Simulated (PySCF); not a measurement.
**Geometry relaxation of C$_{3}$H$_{8}$BrPSi**

System: C$_{3}$H$_{8}$BrPSi.
Method: PBE0-D3(BJ)/def2-SVP geometry optimisation, gas phase (PySCF 2.14.0).

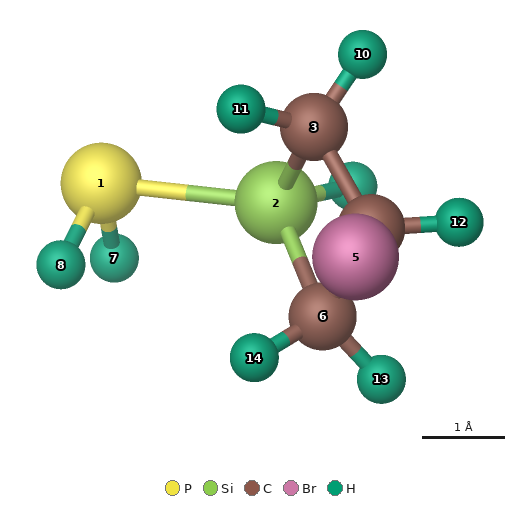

The structure as given in the input (ball-and-stick view, seen at a tilt; atoms are numbered from 1 in the order of the input). Bond lengths as drawn: Br–C 2.00 Å, C–C 1.49 to 1.51 Å, C–H 1.07 to 1.10 Å, C–Si 1.93 Å, H–P 1.39 to 1.40 Å, H–Si 1.45 Å and P–Si 2.27 Å.

Input
```
{"job": {"xc": "PBE0", "basis": "def2-SVP", "d3": "d3bj", "grid": 1, "maxiter": 30, "shake": 0.01, "kind": "geom"}, "charge": 0, "multiplicity": 1}
P      2.521870    -0.498370     1.223730
Si     0.975620     0.064100    -0.335610
C     -0.466860    -1.191970    -0.586060
C     -1.405910    -0.031300    -0.587560
Br    -3.145920    -0.426720     0.325770
C     -0.618460     1.072160     0.073190
H      3.193210     0.723260     1.107410
H      1.776580    -0.013690     2.293830
H      1.601800     0.507140    -1.571120
H     -0.490830    -1.817940    -1.454660
H     -0.593440    -1.837370     0.298440
H     -1.721620     0.239000    -1.591510
H     -0.803770     2.066660    -0.355810
H     -0.829430     1.129980     1.152190
```

The first line tells a small driver script what to run in PySCF; the rest is the geometry in Å.

Launched with:
```bash
OMP_NUM_THREADS=1 python <driver script> task.json out
```

Output
```
step   0  E = -3322.85171430  max force = 0.021862
step   1  E = -3322.85748539  max force = 0.002703
step   2  E = -3322.85772231  max force = 0.001568
step   3  E = -3322.85785299  max force = 0.001652
step   4  E = -3322.85801548  max force = 0.002023
step   5  E = -3322.85815180  max force = 0.001639
step   6  E = -3322.85822922  max force = 0.000913
step   7  E = -3322.85825168  max force = 0.000303
step   8  E = -3322.85825880  max force = 0.000276
optimisation converged
```

Trajectory as extended XYZ (Å, eV, eV/Å), 9 frames, from step=0 to step=8
```
14
Properties=species:S:1:pos:R:3:forces:R:3 step=0 energy=-90419.40069
P     2.5219   -0.4984    1.2237    0.1246  -0.5973  -0.6398
Si    0.9756    0.0641   -0.3356   -1.1242  -0.2959   0.7560
C    -0.4669   -1.1920   -0.5861    1.0070  -0.3175   0.6315
C    -1.4059   -0.0313   -0.5876   -1.0077   0.0127   0.3786
Br   -3.1459   -0.4267    0.3258    0.2228   0.1128  -0.2151
C    -0.6185    1.0722    0.0732    0.2972   0.6675   0.2660
H     3.1932    0.7233    1.1074    0.4583   0.5568  -0.1455
H     1.7766   -0.0137    2.2938   -0.5923   0.1347   0.6530
H     1.6018    0.5071   -1.5711    0.4459   0.1459  -0.6221
H    -0.4908   -1.8179   -1.4547   -0.0998  -0.6455  -0.8174
H    -0.5934   -1.8374    0.2984    0.0817   0.1047   0.0488
H    -1.7216    0.2390   -1.5915   -0.0767   0.1140  -0.3905
H    -0.8038    2.0667   -0.3558    0.1143   0.0767   0.0612
H    -0.8294    1.1300    1.1522    0.1489  -0.0695   0.0353
14
Properties=species:S:1:pos:R:3:forces:R:3 step=1 energy=-90419.55773
P     2.5729   -0.4168    1.1074   -0.0280   0.1390   0.0876
Si    0.9269    0.0466   -0.3757   -0.0092   0.0169   0.0937
C    -0.4747   -1.2353   -0.5511    0.0556   0.0218  -0.1035
C    -1.4309   -0.0341   -0.5523    0.0087  -0.0198  -0.0017
Br   -3.1915   -0.3745    0.2470   -0.0354  -0.0106   0.0105
C    -0.6094    1.0576    0.1473    0.0124  -0.0589  -0.1366
H     3.2207    0.8539    0.9505   -0.0795  -0.0887  -0.0222
H     1.7894    0.0282    2.2239    0.0746  -0.0933  -0.0645
H     1.5671    0.4546   -1.6662   -0.0807  -0.0021   0.0204
H    -0.5494   -1.9133   -1.4152   -0.0271   0.0504   0.0975
H    -0.5744   -1.8246    0.3738    0.0171   0.0157   0.0330
H    -1.6715    0.2641   -1.5814    0.0286   0.0164  -0.0368
H    -0.7985    2.0837   -0.1911   -0.0028   0.0427   0.0052
H    -0.7451    1.0125    1.2392    0.0658  -0.0295   0.0175
14
Properties=species:S:1:pos:R:3:forces:R:3 step=2 energy=-90419.56417
P     2.5743   -0.4202    1.1011    0.0062   0.0292  -0.0317
Si    0.9250    0.0507   -0.3745    0.0250  -0.0234   0.0806
C    -0.4719   -1.2310   -0.5443    0.0075   0.0021  -0.0488
C    -1.4295   -0.0325   -0.5553   -0.0031  -0.0057   0.0198
Br   -3.1938   -0.3720    0.2427   -0.0006   0.0047  -0.0113
C    -0.6078    1.0607    0.1405   -0.0312   0.0392  -0.0738
H     3.1956    0.8583    0.9476   -0.0102   0.0019   0.0092
H     1.8010   -0.0115    2.2316    0.0015  -0.0345  -0.0022
H     1.5523    0.4613   -1.6671   -0.0233  -0.0022  -0.0109
H    -0.5504   -1.9139   -1.4005   -0.0154  -0.0208   0.0261
H    -0.5680   -1.8128    0.3865    0.0022   0.0240   0.0169
H    -1.6653    0.2615   -1.5877    0.0195   0.0039  -0.0025
H    -0.7961    2.0880   -0.1985    0.0019   0.0034   0.0241
H    -0.7337    1.0161    1.2339    0.0200  -0.0220   0.0045
14
Properties=species:S:1:pos:R:3:forces:R:3 step=3 energy=-90419.56773
P     2.5828   -0.4225    1.0855    0.0383  -0.0180  -0.0849
Si    0.9241    0.0537   -0.3747    0.0238  -0.0317   0.0397
C    -0.4715   -1.2284   -0.5349   -0.0200   0.0074  -0.0135
C    -1.4275   -0.0293   -0.5584   -0.0057   0.0048   0.0207
Br   -3.1971   -0.3617    0.2316    0.0012   0.0072  -0.0139
C    -0.6070    1.0656    0.1346   -0.0202   0.0514  -0.0132
H     3.1752    0.8702    0.9556    0.0135   0.0366   0.0290
H     1.8125   -0.0651    2.2318   -0.0340  -0.0014   0.0278
H     1.5377    0.4662   -1.6722    0.0084  -0.0097  -0.0211
H    -0.5557   -1.9223   -1.3801   -0.0018  -0.0438  -0.0062
H    -0.5662   -1.7964    0.4046   -0.0057   0.0222   0.0110
H    -1.6557    0.2595   -1.5943    0.0134  -0.0010   0.0059
H    -0.7941    2.0941   -0.2022    0.0004  -0.0094   0.0211
H    -0.7260    1.0191    1.2290   -0.0116  -0.0146  -0.0024
14
Properties=species:S:1:pos:R:3:forces:R:3 step=4 energy=-90419.57215
P     2.6055   -0.4232    1.0491    0.0704  -0.0417  -0.1040
Si    0.9238    0.0575   -0.3775    0.0035  -0.0274  -0.0243
C    -0.4736   -1.2239   -0.5154   -0.0510   0.0109   0.0242
C    -1.4237   -0.0218   -0.5641   -0.0047   0.0099   0.0115
Br   -3.2071   -0.3365    0.2035    0.0086   0.0080  -0.0156
C    -0.6053    1.0736    0.1276    0.0111   0.0430   0.0614
H     3.1430    0.8970    0.9826    0.0225   0.0532   0.0431
H     1.8338   -0.1670    2.2195   -0.0566   0.0233   0.0442
H     1.5138    0.4685   -1.6859    0.0311  -0.0203  -0.0232
H    -0.5672   -1.9418   -1.3382    0.0150  -0.0508  -0.0307
H    -0.5689   -1.7626    0.4417   -0.0094   0.0143   0.0014
H    -1.6341    0.2580   -1.6064    0.0025  -0.0047   0.0120
H    -0.7904    2.1042   -0.2033   -0.0026  -0.0148   0.0100
H    -0.7179    1.0206    1.2228   -0.0406  -0.0028  -0.0102
14
Properties=species:S:1:pos:R:3:forces:R:3 step=5 energy=-90419.57586
P     2.6332   -0.4177    1.0080    0.0704  -0.0292  -0.0657
Si    0.9239    0.0591   -0.3827   -0.0133  -0.0167  -0.0563
C    -0.4783   -1.2205   -0.4939   -0.0520   0.0089   0.0364
C    -1.4192   -0.0134   -0.5695   -0.0051   0.0039  -0.0002
Br   -3.2185   -0.3068    0.1685    0.0052   0.0043  -0.0084
C    -0.6026    1.0798    0.1255    0.0378   0.0235   0.0843
H     3.1121    0.9270    1.0188    0.0134   0.0397   0.0342
H     1.8557   -0.2659    2.1936   -0.0475   0.0245   0.0338
H     1.4910    0.4624   -1.7042    0.0254  -0.0214  -0.0165
H    -0.5793   -1.9639   -1.2932    0.0205  -0.0304  -0.0320
H    -0.5762   -1.7268    0.4807   -0.0061   0.0035  -0.0051
H    -1.6090    0.2586   -1.6179   -0.0029  -0.0037   0.0096
H    -0.7862    2.1126   -0.1982   -0.0037  -0.0111  -0.0020
H    -0.7151    1.0180    1.2204   -0.0421   0.0042  -0.0120
14
Properties=species:S:1:pos:R:3:forces:R:3 step=6 energy=-90419.57797
P     2.6515   -0.4079    0.9857    0.0358  -0.0068  -0.0083
Si    0.9244    0.0567   -0.3879   -0.0114  -0.0063  -0.0387
C    -0.4827   -1.2208   -0.4828   -0.0268   0.0010   0.0252
C    -1.4165   -0.0094   -0.5708   -0.0042  -0.0018  -0.0052
Br   -3.2250   -0.2896    0.1489    0.0030   0.0005  -0.0011
C    -0.5992    1.0801    0.1290    0.0331   0.0069   0.0469
H     3.0966    0.9488    1.0399   -0.0030   0.0145   0.0100
H     1.8645   -0.3054    2.1730   -0.0172   0.0099   0.0085
H     1.4795    0.4504   -1.7182    0.0039  -0.0122  -0.0064
H    -0.5853   -1.9764   -1.2714    0.0125  -0.0012  -0.0165
H    -0.5827   -1.7114    0.4996   -0.0009  -0.0039  -0.0046
H    -1.5948    0.2607   -1.6216   -0.0030  -0.0012   0.0029
H    -0.7823    2.1140   -0.1905   -0.0026  -0.0030  -0.0061
H    -0.7164    1.0127    1.2229   -0.0192   0.0035  -0.0064
14
Properties=species:S:1:pos:R:3:forces:R:3 step=7 energy=-90419.57858
P     2.6585   -0.3992    0.9808    0.0076   0.0068   0.0156
Si    0.9250    0.0530   -0.3913   -0.0018  -0.0039  -0.0110
C    -0.4847   -1.2232   -0.4805   -0.0039  -0.0035   0.0132
C    -1.4154   -0.0096   -0.5690   -0.0014  -0.0016  -0.0044
Br   -3.2256   -0.2852    0.1472   -0.0001  -0.0013   0.0031
C    -0.5959    1.0777    0.1326    0.0135   0.0009   0.0061
H     3.0884    0.9630    1.0432   -0.0091   0.0001  -0.0037
H     1.8637   -0.3050    2.1651    0.0017  -0.0012  -0.0059
H     1.4756    0.4406   -1.7255   -0.0070  -0.0036  -0.0007
H    -0.5865   -1.9797   -1.2691    0.0029   0.0118  -0.0040
H    -0.5849   -1.7124    0.5024    0.0005  -0.0052  -0.0031
H    -1.5918    0.2617   -1.6197   -0.0014  -0.0008  -0.0007
H    -0.7792    2.1117   -0.1864   -0.0008   0.0009  -0.0037
H    -0.7158    1.0090    1.2260   -0.0005   0.0007  -0.0008
14
Properties=species:S:1:pos:R:3:forces:R:3 step=8 energy=-90419.57877
P     2.6617   -0.3920    0.9797   -0.0026   0.0101   0.0142
Si    0.9255    0.0504   -0.3935    0.0024  -0.0043   0.0019
C    -0.4849   -1.2255   -0.4796    0.0055  -0.0035   0.0084
C    -1.4148   -0.0111   -0.5665    0.0005   0.0014  -0.0020
Br   -3.2242   -0.2855    0.1520    0.0000  -0.0015   0.0036
C    -0.5934    1.0759    0.1340   -0.0006  -0.0004  -0.0109
H     3.0799    0.9740    1.0410   -0.0071  -0.0033  -0.0054
H     1.8626   -0.3004    2.1616    0.0061  -0.0043  -0.0076
H     1.4726    0.4351   -1.7300   -0.0068   0.0001   0.0005
H    -0.5866   -1.9804   -1.2698   -0.0015   0.0109  -0.0002
H    -0.5842   -1.7161    0.5026    0.0000  -0.0050  -0.0019
H    -1.5925    0.2605   -1.6169   -0.0018  -0.0014  -0.0013
H    -0.7772    2.1096   -0.1859    0.0001   0.0016  -0.0011
H    -0.7130    1.0079    1.2273    0.0058  -0.0002   0.0017
```

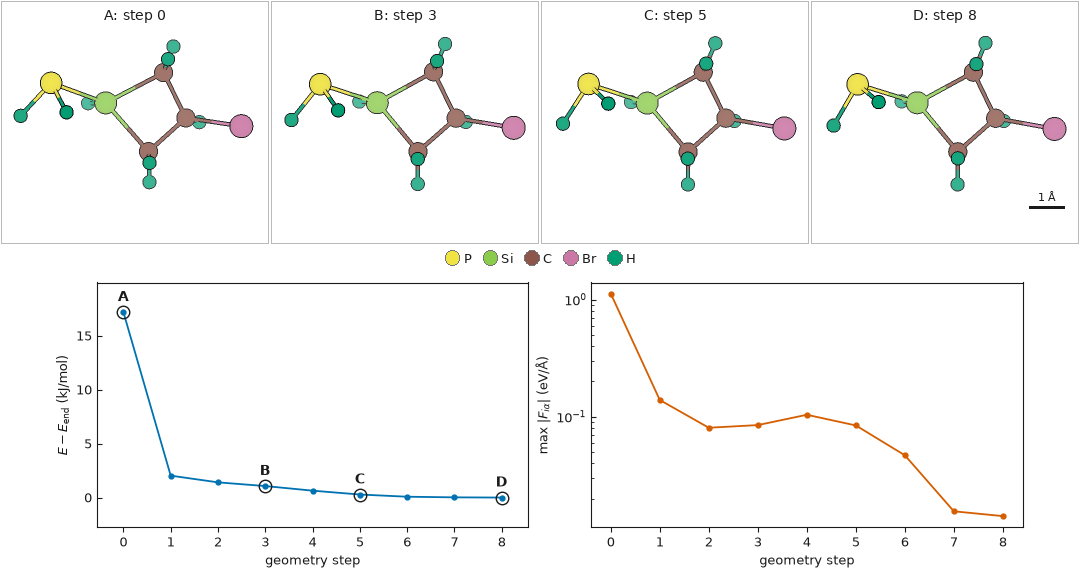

Frames of the relaxation (ball-and-stick view, seen at a tilt) above the curves, on which the letters mark them (steps are counted from 0).

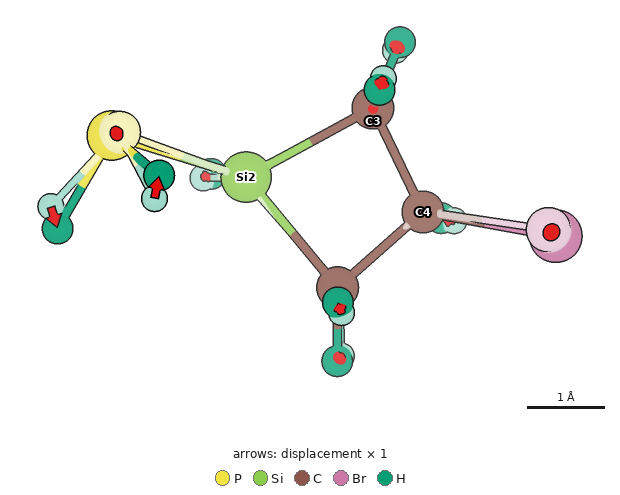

Start (faint) and end (solid) with the displacements as red arrows, at true length (ball-and-stick view, seen at a tilt). The two geometries are laid on each other by the best rigid fit. The atom that moves furthest after the best rigid fit is Br5 (0.31 Å). By element the largest moves are Br 0.31 Å, H 0.31 Å, P 0.22 Å, C 0.09 Å, Si 0.05 Å. Among the contacts that change: Si2–H9 1.454 → 1.495 Å, C3–C4 1.493 → 1.532 Å, C4–Br5 2.005 → 1.966 Å, P1–H8 1.391 → 1.430 Å. Among the angles that change: Si2–C3–H10 120.2° → 124.2°, Si2–C6–H14 113.2° → 109.1°, P1–Si2–H9 111.5° → 108.2°. Over 8 geometry steps the energy falls by 17.2 kJ/mol. Largest force component: 1.1 eV/Å at the start, 0.014 eV/Å at the end. (Atoms are counted from 1 in the order of the input.)

Key numbers

| quantity | value |
| --- | --- |
| outcome | converged |
| total energy | −3322.858259 hartree |
| dipole moment | 1.76 D |
| point group | C1 |
| hardware | 1 CPU thread, shared host |
| wall time | 99 s |
| peak memory | 0.6 GiB |

Hardware: one thread of Arm Neoverse V2. The machine was shared with other jobs.
